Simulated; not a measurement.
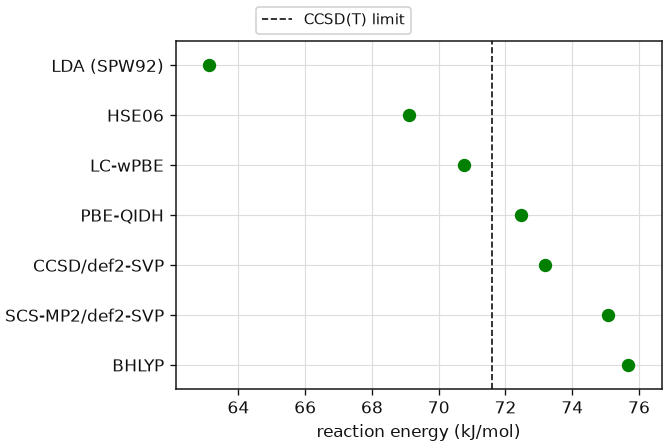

Electronic reaction energy of ZrBrF₃ ([F][Zr]([F])([F])[Br]) + H₂S (S) → ZrHSF₃ ([F][Zr]([F])([F])[SH]) + HBr (Br) (SMILES in brackets) at several levels (functionals in def2-TZVPP unless a basis is named), isolated molecules at PBE0-D4 triple-zeta geometries, minima by their frequencies, no zero-point or thermal terms. The line is frozen-core CCSD(T) at the basis limit (MP2 extrapolated from triple and quadruple zeta, plus CCSD(T) less MP2 in a smaller set). PBE-QIDH holds a correlation term that converges slowly with the basis, so part of the distance to the limit is basis error. No dispersion term is added to PBE-QIDH. The distance of CCSD/def2-SVP and SCS-MP2/def2-SVP to the limit includes basis error. Core potentials past Kr.

What do zero-point energy and temperature add?

Answer. Zero-point change −4.0 kJ/mol; at 298.15 K and 1 bar the CCSD(T) limit plus thermal terms gives an enthalpy of reaction of 68.7 and a free energy of 64.1 kJ/mol (harmonic PBE0-D4 modes, ideal gas).

What range do the values span, the line included?

Answer. From 63.1 kJ/mol (LDA (SPW92)) to 75.7 kJ/mol (BHLYP).

Caveats: no scalar relativity up to krypton; outer-core shells are correlated without core-valence functions, which makes the correlated values less sure.
